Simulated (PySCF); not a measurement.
**Geometry relaxation of C$_{5}$H$_{7}$FGeNO$_{2}$ (charge −1)**

- system: C$_{5}$H$_{7}$FGeNO$_{2}$, charge −1
- method: PBE0-D3(BJ)/ma-def2-SVP geometry optimisation, gas phase (PySCF 2.14.0)

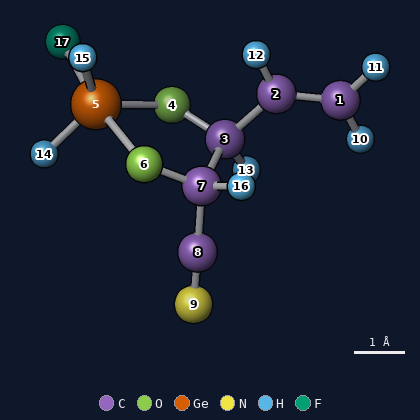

Figure 1. The starting structure (ball-and-stick view, seen on its broad side; atoms are numbered from 1 in the order of the input). Sticks mark near contacts.

**Summary**

| quantity | value |
| --- | --- |
| outcome | converged |
| total energy | −2575.461547 hartree |
| point group | C1 |
| hardware | 1 CPU thread, shared host |
| wall time | 6.1 min |
| peak memory | 1.4 GiB |

**The input**
```
{"job": {"xc": "PBE0", "basis": "ma-def2-SVP", "d3": "d3bj", "grid": 1, "kind": "geom"}, "charge": -1, "multiplicity": 1}
C      2.532482    -0.706296    -0.688657
C      1.566844     0.081271    -0.250702
C      0.148061     0.037584    -0.719479
O     -0.360732     1.296065    -0.917467
Ge    -1.530810     1.964300     0.292377
O     -1.347711     0.183036     1.174418
C     -0.696367    -0.713692     0.401381
C     -1.585588    -1.635142    -0.278383
N     -2.297250    -2.351514    -0.823169
H      2.356862    -1.439249    -1.460796
H      3.536755    -0.657293    -0.298333
H      1.745311     0.821540     0.518445
H      0.076779    -0.541137    -1.655795
H     -2.996841     1.821323    -0.033350
H     -1.112490     2.636392     1.579157
H      0.008333    -1.328623     1.002820
F     -1.434869     3.613678    -0.603458
```

The first line tells a small driver script what to run in PySCF; the rest is the geometry in Å.

Run as:
```bash
OMP_NUM_THREADS=1 python <driver script> task.json out
```

**The program's output**
```
step   0  E = -2575.45575923  max force = 0.020809
step   1  E = -2575.46013651  max force = 0.007164
step   2  E = -2575.46086782  max force = 0.003159
step   3  E = -2575.46109117  max force = 0.001516
step   4  E = -2575.46131393  max force = 0.001550
step   5  E = -2575.46143169  max force = 0.001241
step   6  E = -2575.46149703  max force = 0.000545
step   7  E = -2575.46147042  max force = 0.002036
step   8  E = -2575.46152186  max force = 0.000727
step   9  E = -2575.46154255  max force = 0.000149
step  10  E = -2575.46154672  max force = 0.000069
optimisation converged
```

**Trajectory as extended XYZ (Å, eV, eV/Å), 11 frames, from step=0 to step=10**
```
17
Properties=species:S:1:pos:R:3:forces:R:3 step=0 energy=-70081.72084
C     2.5325   -0.7063   -0.6887    0.3774  -0.1653  -0.0701
C     1.5668    0.0813   -0.2507   -0.5568   0.2644  -0.2384
C     0.1481    0.0376   -0.7195    0.1314  -0.1605   0.2943
O    -0.3607    1.2961   -0.9175    0.2055  -0.0954  -0.2670
Ge   -1.5308    1.9643    0.2924   -0.0600   0.4841  -0.0604
O    -1.3477    0.1830    1.1744   -0.0854   0.4679  -0.0236
C    -0.6964   -0.7137    0.4014    0.5257   0.5146   0.2444
C    -1.5856   -1.6351   -0.2784    0.1878   0.2108   0.3678
N    -2.2973   -2.3515   -0.8232   -0.9978  -1.0700  -0.7786
H     2.3569   -1.4392   -1.4608   -0.1472  -0.3840  -0.4668
H     3.5368   -0.6573   -0.2983    0.5218   0.0474   0.2524
H     1.7453    0.8215    0.5184    0.1710   0.3343   0.4060
H     0.0768   -0.5411   -1.6558    0.0896  -0.0960  -0.0928
H    -2.9968    1.8213   -0.0333   -0.6001  -0.2218  -0.0993
H    -1.1125    2.6364    1.5792    0.2303   0.1635   0.5629
H     0.0083   -1.3286    1.0028   -0.0086  -0.0877  -0.1014
F    -1.4349    3.6137   -0.6035    0.0157  -0.2062   0.0705
17
Properties=species:S:1:pos:R:3:forces:R:3 step=1 energy=-70081.83995
C     2.5961   -0.6756   -0.6859    0.0700  -0.0594  -0.0596
C     1.5977    0.0778   -0.2209   -0.0388   0.0248   0.1488
C     0.1769    0.0170   -0.7042   -0.1160  -0.0049  -0.0696
O    -0.3229    1.2780   -0.9392   -0.2970   0.2232   0.2476
Ge   -1.5399    1.9941    0.3001    0.1209  -0.3684  -0.0811
O    -1.3371    0.2263    1.1511    0.0434  -0.1200   0.0281
C    -0.7395   -0.7048    0.3691    0.1360   0.0569   0.0814
C    -1.6944   -1.6151   -0.3198   -0.0075   0.0940  -0.0754
N    -2.4133   -2.3510   -0.8544   -0.0698  -0.0591  -0.0046
H     2.4306   -1.3963   -1.4960    0.0080   0.0298   0.0144
H     3.6119   -0.6070   -0.2837   -0.0248   0.0095  -0.0054
H     1.7794    0.8034    0.5839   -0.0137  -0.0328  -0.0243
H     0.1523   -0.5775   -1.6402    0.0097  -0.0022   0.0282
H    -3.0528    1.7734   -0.0134    0.2376   0.0517   0.0475
H    -1.1000    2.6482    1.6474   -0.0625  -0.0766  -0.2047
H    -0.0905   -1.3923    0.9553   -0.0078   0.0275   0.0297
F    -1.4373    3.5800   -0.6110    0.0124   0.2061  -0.1012
17
Properties=species:S:1:pos:R:3:forces:R:3 step=2 energy=-70081.85985
C     2.6060   -0.6435   -0.6736   -0.0222   0.0102  -0.0048
C     1.5903    0.0828   -0.1968    0.0354  -0.0114   0.0519
C     0.1744    0.0035   -0.6955   -0.0362   0.0077  -0.0405
O    -0.3423    1.2596   -0.9449    0.0526  -0.0550  -0.0406
Ge   -1.5265    1.9695    0.2767   -0.0500   0.1624  -0.0073
O    -1.3015    0.2198    1.1775    0.0030  -0.0562  -0.0155
C    -0.7375   -0.7135    0.3757    0.0311  -0.0442   0.0178
C    -1.7247   -1.5950   -0.3182   -0.0287  -0.0062  -0.0726
N    -2.4609   -2.3214   -0.8452    0.0346   0.0771   0.0649
H     2.4554   -1.3491   -1.5005    0.0199   0.0427   0.0329
H     3.6185   -0.5653   -0.2632   -0.0468   0.0023  -0.0195
H     1.7548    0.7950    0.6234   -0.0192  -0.0394  -0.0278
H     0.1689   -0.5978   -1.6264   -0.0119   0.0126   0.0079
H    -3.0265    1.7377   -0.0276    0.0612   0.0136   0.0190
H    -1.0750    2.6469    1.5944   -0.0190   0.0020  -0.0579
H    -0.1006   -1.4257    0.9448    0.0073   0.0136   0.0103
F    -1.4548    3.5761   -0.6581   -0.0111  -0.1318   0.0817
17
Properties=species:S:1:pos:R:3:forces:R:3 step=3 energy=-70081.86593
C     2.6164   -0.6069   -0.6734   -0.0217   0.0259   0.0187
C     1.5832    0.0844   -0.1840    0.0125  -0.0177  -0.0349
C     0.1735   -0.0098   -0.6985    0.0259  -0.0160   0.0167
O    -0.3532    1.2398   -0.9576    0.0701  -0.0579  -0.0535
Ge   -1.5195    1.9564    0.2735   -0.0299  -0.0492   0.0757
O    -1.2714    0.2066    1.1915   -0.0109   0.0443  -0.0147
C    -0.7317   -0.7262    0.3737   -0.0149  -0.0238  -0.0308
C    -1.7443   -1.5775   -0.3220    0.0033  -0.0356  -0.0079
N    -2.5028   -2.2856   -0.8411    0.0038   0.0539   0.0241
H     2.4862   -1.2917   -1.5191    0.0106   0.0108  -0.0049
H     3.6236   -0.5184   -0.2552   -0.0061   0.0035  -0.0017
H     1.7251    0.7774    0.6545   -0.0068  -0.0079   0.0119
H     0.1795   -0.6151   -1.6259   -0.0034  -0.0007  -0.0092
H    -3.0145    1.7112   -0.0050   -0.0664  -0.0246   0.0055
H    -1.0567    2.6471    1.5718    0.0273   0.0250   0.0561
H    -0.0997   -1.4541    0.9275    0.0053  -0.0079  -0.0045
F    -1.4752    3.5414   -0.6698    0.0014   0.0780  -0.0467
17
Properties=species:S:1:pos:R:3:forces:R:3 step=4 energy=-70081.87199
C     2.6386   -0.5348   -0.6866   -0.0046   0.0197   0.0165
C     1.5766    0.0924   -0.1758   -0.0183  -0.0145  -0.0661
C     0.1753   -0.0312   -0.7072    0.0608  -0.0456   0.0320
O    -0.3727    1.2065   -0.9765   -0.0341   0.0586   0.0297
Ge   -1.5180    1.9203    0.2879    0.0378  -0.0325  -0.0355
O    -1.2156    0.1826    1.2106   -0.0322   0.0451   0.0161
C    -0.7188   -0.7504    0.3650   -0.0176  -0.0093  -0.0554
C    -1.7714   -1.5556   -0.3252    0.0404  -0.0342   0.0508
N    -2.5669   -2.2306   -0.8316   -0.0346   0.0157  -0.0209
H     2.5420   -1.1843   -1.5626    0.0026  -0.0171  -0.0350
H     3.6384   -0.4243   -0.2585    0.0289   0.0087   0.0141
H     1.6839    0.7518    0.6930    0.0011   0.0162   0.0363
H     0.1988   -0.6410   -1.6310    0.0036  -0.0079  -0.0166
H    -3.0147    1.6478    0.0541   -0.0797  -0.0299   0.0013
H    -1.0297    2.6323    1.5641    0.0409   0.0218   0.0651
H    -0.0938   -1.5040    0.8912   -0.0035  -0.0117  -0.0064
F    -1.5327    3.5016   -0.6695    0.0086   0.0169  -0.0262
17
Properties=species:S:1:pos:R:3:forces:R:3 step=5 energy=-70081.87520
C     2.6647   -0.4158   -0.7325    0.0170  -0.0048  -0.0124
C     1.5683    0.1106   -0.1841   -0.0242   0.0036  -0.0081
C     0.1739   -0.0488   -0.7222    0.0238  -0.0060  -0.0058
O    -0.4086    1.1800   -0.9713   -0.0127   0.0311   0.0071
Ge   -1.5196    1.8633    0.3392   -0.0113  -0.0213  -0.0049
O    -1.1603    0.1176    1.2297    0.0088   0.0230   0.0306
C    -0.6979   -0.7961    0.3408   -0.0559   0.0133   0.0104
C    -1.7925   -1.5520   -0.3386    0.0638  -0.0254   0.0433
N    -2.6385   -2.1763   -0.8268   -0.0352  -0.0145  -0.0442
H     2.6093   -1.0072   -1.6523   -0.0035  -0.0192  -0.0295
H     3.6561   -0.2727   -0.2943    0.0279   0.0078   0.0117
H     1.6384    0.7124    0.7298    0.0041   0.0130   0.0184
H     0.2123   -0.6428   -1.6560    0.0044   0.0003  -0.0124
H    -3.0247    1.5598    0.1801   -0.0084   0.0047   0.0039
H    -0.9760    2.5823    1.5943    0.0122  -0.0245   0.0041
H    -0.0719   -1.5766    0.8248   -0.0058  -0.0061  -0.0011
F    -1.6136    3.4419   -0.6180   -0.0049   0.0250  -0.0113
17
Properties=species:S:1:pos:R:3:forces:R:3 step=6 energy=-70081.87698
C     2.6626   -0.3961   -0.7703    0.0115  -0.0031  -0.0126
C     1.5694    0.1226   -0.2069   -0.0121   0.0040   0.0173
C     0.1687   -0.0371   -0.7277   -0.0012   0.0093  -0.0001
O    -0.4225    1.1931   -0.9515   -0.0280   0.0134   0.0113
Ge   -1.5307    1.8504    0.3755    0.0057  -0.0010  -0.0039
O    -1.1585    0.0938    1.2364    0.0150  -0.0041   0.0095
C    -0.6875   -0.8055    0.3372   -0.0126   0.0194   0.0085
C    -1.7722   -1.5739   -0.3423    0.0085  -0.0038   0.0162
N    -2.6159   -2.1974   -0.8363   -0.0051  -0.0152  -0.0252
H     2.6017   -0.9822   -1.6939   -0.0058  -0.0034  -0.0069
H     3.6576   -0.2508   -0.3394    0.0076   0.0015  -0.0019
H     1.6480    0.7182    0.7111    0.0055   0.0025   0.0005
H     0.1970   -0.6171   -1.6709    0.0021   0.0013  -0.0015
H    -3.0378    1.5464    0.2284    0.0115   0.0046  -0.0006
H    -0.9721    2.5487    1.6367   -0.0011  -0.0168  -0.0087
H    -0.0461   -1.5797    0.8116   -0.0030   0.0008  -0.0027
F    -1.6423    3.4462   -0.5549    0.0015  -0.0095   0.0010
17
Properties=species:S:1:pos:R:3:forces:R:3 step=7 energy=-70081.87625
C     2.6523   -0.2946   -0.8925   -0.0090   0.0073  -0.0053
C     1.5663    0.1792   -0.2759    0.0158  -0.0057   0.0427
C     0.1508   -0.0036   -0.7466   -0.0418   0.0043  -0.0148
O    -0.4885    1.2147   -0.8954    0.0036  -0.0135  -0.0089
Ge   -1.5595    1.7836    0.4997    0.0133   0.0260   0.0182
O    -1.1003    0.0069    1.2712   -0.0479  -0.0390  -0.0132
C    -0.6409   -0.8421    0.3197    0.1047  -0.0074   0.0010
C    -1.7192   -1.6230   -0.3546   -0.0912   0.0435  -0.0263
N    -2.5600   -2.2424   -0.8597    0.0492  -0.0087   0.0214
H     2.5754   -0.8553   -1.8322   -0.0073   0.0195   0.0341
H     3.6577   -0.1357   -0.4888   -0.0253  -0.0053  -0.0227
H     1.6643    0.7483    0.6581    0.0029  -0.0112  -0.0255
H     0.1586   -0.5434   -1.7142   -0.0054   0.0071   0.0155
H    -3.0652    1.4485    0.4026    0.0326  -0.0075   0.0026
H    -0.9597    2.4353    1.7670   -0.0171   0.0119  -0.0169
H     0.0432   -1.6129    0.7376    0.0036   0.0185   0.0004
F    -1.7552    3.4161   -0.3530    0.0191  -0.0396  -0.0023
17
Properties=species:S:1:pos:R:3:forces:R:3 step=8 energy=-70081.87765
C     2.6493   -0.2974   -0.8913   -0.0042   0.0062  -0.0002
C     1.5657    0.1771   -0.2717    0.0058  -0.0134   0.0140
C     0.1502   -0.0062   -0.7430   -0.0082   0.0158   0.0016
O    -0.4860    1.2123   -0.8965   -0.0006  -0.0149  -0.0027
Ge   -1.5563    1.7879    0.4958    0.0064   0.0135  -0.0078
O    -1.1093    0.0095    1.2713   -0.0018  -0.0176  -0.0133
C    -0.6426   -0.8407    0.3236    0.0207   0.0043   0.0021
C    -1.7206   -1.6221   -0.3519   -0.0374   0.0199  -0.0142
N    -2.5562   -2.2478   -0.8575    0.0235  -0.0086   0.0117
H     2.5672   -0.8590   -1.8292   -0.0039   0.0087   0.0148
H     3.6564   -0.1389   -0.4930   -0.0096  -0.0018  -0.0121
H     1.6654    0.7482    0.6603    0.0024  -0.0041  -0.0089
H     0.1588   -0.5485   -1.7089   -0.0023  -0.0015   0.0078
H    -3.0611    1.4551    0.3968    0.0086   0.0025   0.0011
H    -0.9615    2.4453    1.7618   -0.0066   0.0060  -0.0078
H     0.0402   -1.6093    0.7463    0.0055   0.0035   0.0024
F    -1.7398    3.4143   -0.3698    0.0017  -0.0186   0.0114
17
Properties=species:S:1:pos:R:3:forces:R:3 step=9 energy=-70081.87821
C     2.6473   -0.3028   -0.8852   -0.0016  -0.0006  -0.0004
C     1.5652    0.1723   -0.2641    0.0011   0.0006  -0.0022
C     0.1508   -0.0078   -0.7399   -0.0006  -0.0048  -0.0021
O    -0.4815    1.2115   -0.8986   -0.0018   0.0011  -0.0010
Ge   -1.5514    1.7936    0.4906   -0.0054   0.0004   0.0077
O    -1.1183    0.0119    1.2679    0.0067   0.0026  -0.0014
C    -0.6485   -0.8391    0.3230   -0.0043   0.0004   0.0046
C    -1.7254   -1.6192   -0.3570    0.0047   0.0025   0.0006
N    -2.5539   -2.2529   -0.8640    0.0011  -0.0039   0.0019
H     2.5611   -0.8641   -1.8223    0.0003   0.0014  -0.0028
H     3.6557   -0.1459   -0.4909    0.0023   0.0002   0.0006
H     1.6658    0.7442    0.6669    0.0000  -0.0015   0.0018
H     0.1621   -0.5523   -1.7043    0.0005   0.0003   0.0004
H    -3.0570    1.4679    0.3884   -0.0026   0.0027  -0.0017
H    -0.9592    2.4516    1.7572    0.0025  -0.0044   0.0007
H     0.0309   -1.6090    0.7492   -0.0010   0.0008  -0.0009
F    -1.7240    3.4199   -0.3743   -0.0017   0.0023  -0.0057
17
Properties=species:S:1:pos:R:3:forces:R:3 step=10 energy=-70081.87833
C     2.6463   -0.3028   -0.8871    0.0002   0.0000  -0.0016
C     1.5647    0.1704   -0.2637   -0.0003   0.0014  -0.0019
C     0.1499   -0.0089   -0.7390    0.0014  -0.0015  -0.0005
O    -0.4815    1.2107   -0.8986   -0.0009  -0.0004  -0.0003
Ge   -1.5508    1.7955    0.4901    0.0023  -0.0021  -0.0010
O    -1.1196    0.0137    1.2684   -0.0002   0.0019   0.0007
C    -0.6496   -0.8385    0.3249   -0.0010  -0.0002  -0.0016
C    -1.7253   -1.6202   -0.3552    0.0026  -0.0001   0.0032
N    -2.5518   -2.2563   -0.8626    0.0004  -0.0019   0.0023
H     2.5594   -0.8614   -1.8258    0.0003   0.0008  -0.0020
H     3.6551   -0.1465   -0.4935    0.0007  -0.0001   0.0007
H     1.6659    0.7398    0.6686   -0.0001  -0.0009   0.0014
H     0.1607   -0.5543   -1.7029    0.0000   0.0000  -0.0006
H    -3.0571    1.4731    0.3876   -0.0013   0.0006   0.0003
H    -0.9569    2.4523    1.7564    0.0005   0.0000   0.0009
H     0.0297   -1.6077    0.7524   -0.0009  -0.0002   0.0001
F    -1.7196    3.4209   -0.3773   -0.0036   0.0026   0.0000
```

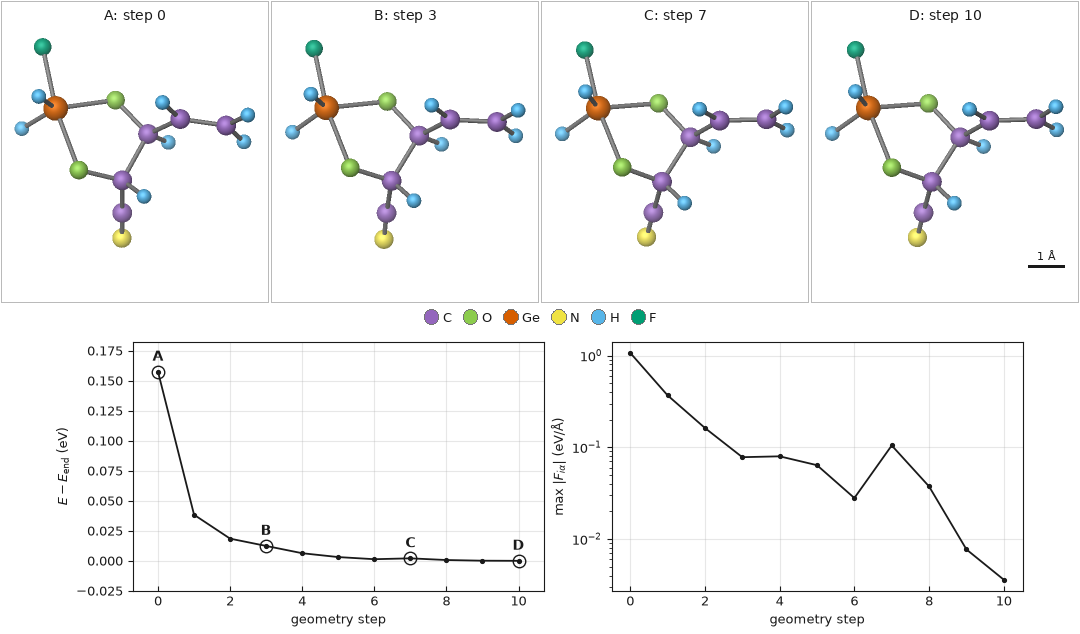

Figure 2. Frames of the relaxation (ball-and-stick view, seen at a tilt) above the curves, on which the letters mark them (steps are counted from 0).

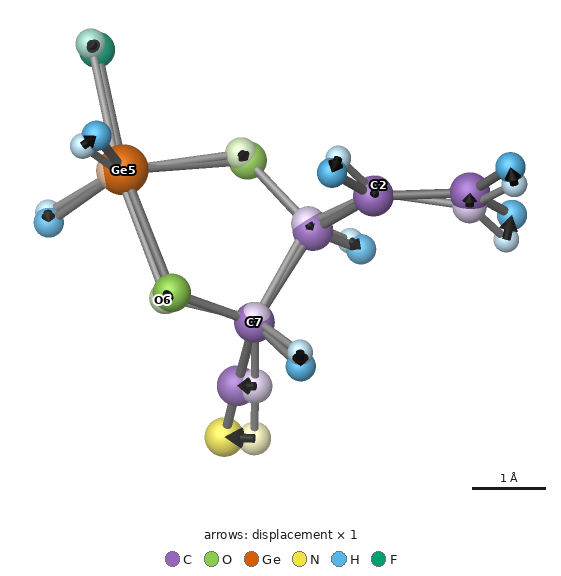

Figure 3. Start (faint) and end (solid) with the displacements as black arrows, at true length (ball-and-stick view, seen at a tilt). The two geometries are laid on each other by the best rigid fit. The energy falls by 0.157 eV in 10 geometry steps. The largest force component goes from 1.1 to 0.0036 eV/Å. N9 moves most after the best rigid fit: 0.43 Å. Largest moves by element: N 0.43 Å, H 0.35 Å, C 0.27 Å, F 0.21 Å, O 0.16 Å, Ge 0.07 Å. Distances before and after: C7–C8 1.450 → 1.494 Å, O4–Ge5 1.811 → 1.848 Å, Ge5–H14 1.509 → 1.544 Å, Ge5–H15 1.511 → 1.545 Å. Among the angles that change: O6–Ge5–H14 95.7° → 92.9°, H15–Ge5–F17 90.1° → 92.6°, C3–C7–C8 107.2° → 109.6°. (Atoms are counted from 1 in the order of the input.)

Hardware used: one thread of Arm Neoverse V1. The machine was shared with other jobs.
